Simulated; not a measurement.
# Layer-resolved density of states of HfSi₂N₄ monolayer

The density of states of HfSi₂N₄ monolayer, projected onto the atoms of each layer (PBE-D3(BJ), 60 × 60 k-points in the plane). Symbols along the top name the layers, the dashed line is the valence edge. The brightest or darkest 1 % of values share one colour.

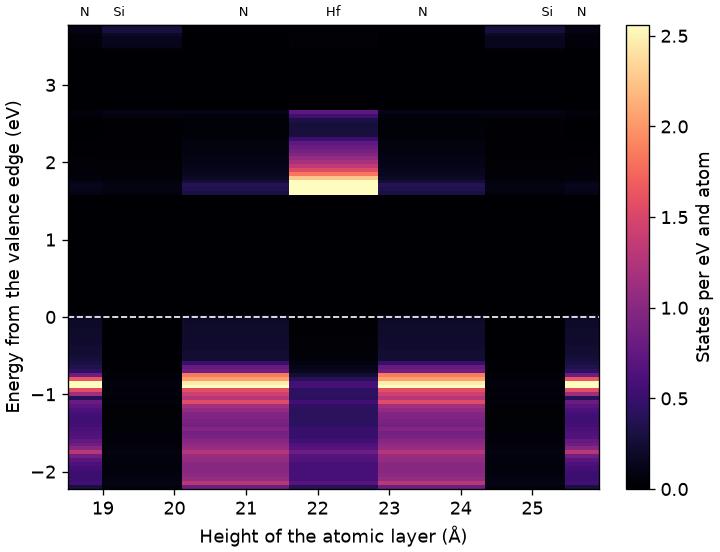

On this mesh of k-points the gap is 1.57 eV, and no layer has states in it. In the top 1 eV of the valence band the N layers at 21.0 and 23.5 Å have the most states per atom (0.76 per eV), in the lowest 1 eV of the conduction band the Hf layer at 22.2 Å (1.38). Spin–orbit coupling is left out. The sheet is a model: the run doesn't tell whether it can be made.

Unless a measurement is named, the values are calculated.

Measured cost: 3.1 min on 4 threads of Intel Xeon Platinum 8375C at 2.90GHz (Ice Lake), shared host (SCF, bands and DOS, PBE-D3(BJ), HfSi2N4, 7 atoms, k-mesh 60×60×1, cutoff 420 eV).
